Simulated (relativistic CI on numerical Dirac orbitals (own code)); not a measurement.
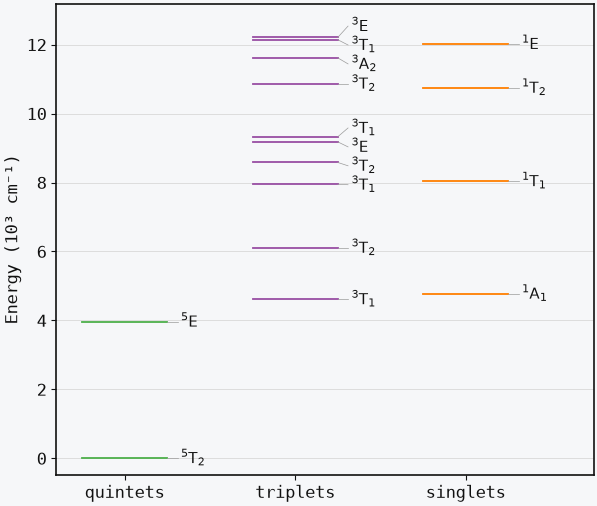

Terms of d⁶ with B = 360 and C = 1,530 cm⁻¹ in a field of Oh symmetry with 10Dq = 3,960 cm⁻¹. Parametric ligand-field model of a d shell (Racah B and C, crystal field, no spin-orbit coupling), computed by exact diagonalisation.

Q: What absorption bands follow from this ladder?

A: The ground term is ⁵T₂, high spin, with 2.0 electrons in the e pair. Lowest spin-allowed bands: ⁵E at 3,960 cm⁻¹. Lowest spin-forbidden terms: ³T₁ at 4,610 cm⁻¹ and ¹A₁ at 4,770 cm⁻¹.
